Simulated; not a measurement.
System AcCl2 (space group P-3m1, No. 164); source of the atomic positions: the input geometry of an electronic-structure calculation (not necessarily at equilibrium); the starting structure was generated, so it need not be a known form of this composition.

```cif
data_structure
_symmetry_space_group_name_H-M 'P 1'
_symmetry_Int_Tables_number 1
_cell_length_a 4.1240
_cell_length_b 4.1240
_cell_length_c 7.7856
_cell_angle_alpha 90.000
_cell_angle_beta 90.000
_cell_angle_gamma 120.000
_cell_volume 114.67
loop_
_atom_site_label
_atom_site_type_symbol
_atom_site_fract_x
_atom_site_fract_y
_atom_site_fract_z
_atom_site_occupancy
Ac1 Ac 0.00000 0.00000 0.00000 1
Cl1 Cl 0.33333 0.66667 0.23602 1
Cl2 Cl 0.66667 0.33333 0.76398 1
```

Bonds are taken as Ac–Cl below 3.4 Å; no other contact counts. Atoms with one bond or none are removed and atoms with two bonds are replaced by edges, until no such atom is left.

Derive the underlying net.

The result is a binodal (3,6)-connected, two-periodic (layers) net: Cl is a 3-connected node; Ac is a 6-connected node, in the ratio 2:1. It is the kgd net, known from the layers of CdI2 (1T type). The layers lie parallel to (001).

| node | links | point symbol | coordination sequence |
| --- | --- | --- | --- |
| Cl | 3 | 4³ | 3 12 9 24 15 |
| Ac | 6 | 4⁶·6⁶·8³ | 6 6 18 12 30 |

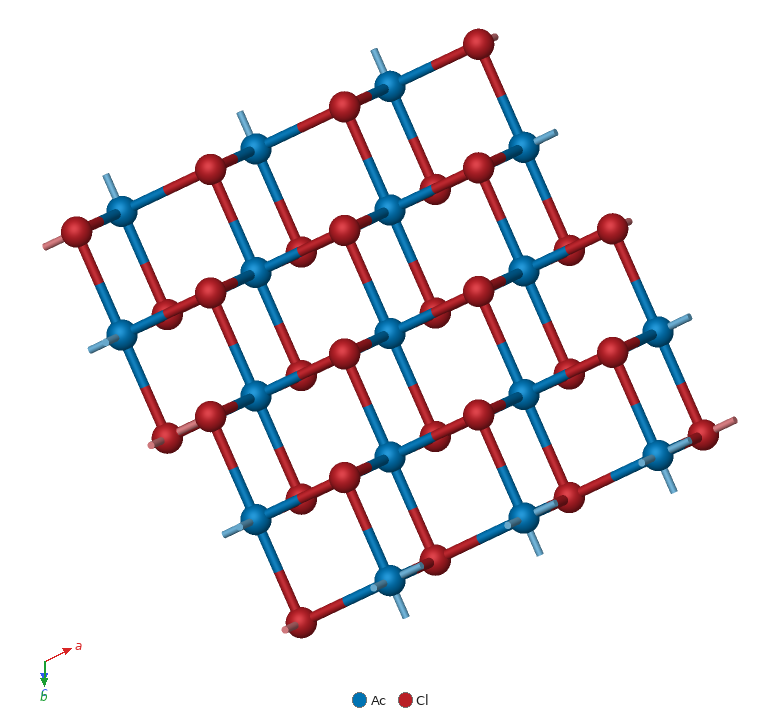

Nodes are coloured by element. One layer is drawn. Edges to nodes outside the piece are drawn as stubs.
